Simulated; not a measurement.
# Structure of CdF₂

CdF₂, trigonal, space group P3̄m1 (No. 164), a = 3.454 Å and c = 3.908 Å. Cell and atoms were relaxed with LDA.

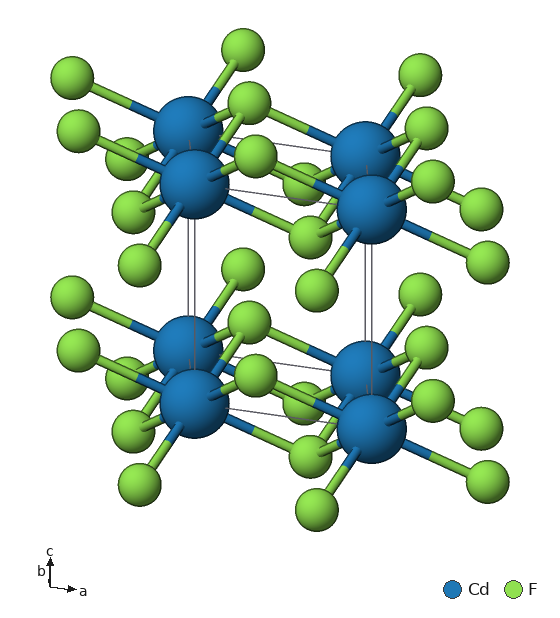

Thin lines mark the conventional cell. Atoms beyond the cell are drawn where they complete the neighbours of those inside.

## Exercises

1. How many F atoms surround each Cd, and how far away?
2. And seen from F: to which atoms is it bound?
3. Which formula do these two numbers give?

## Answers

1. Six F, 2.21 Å away.
2. To three Cd.
3. Each Cd has 6 bonds to F and each F has 3 to Cd, so there are 6/3 = 2 F for each Cd: CdF₂.

The structure was constructed for the calculation and doesn't come from an experiment.

The run (cell relaxation, LDA, CdF2, 3 atoms, k-mesh 9×9×6, cutoff 420 eV) took 5.1 s on 4 threads of Arm Neoverse V2, shared host.
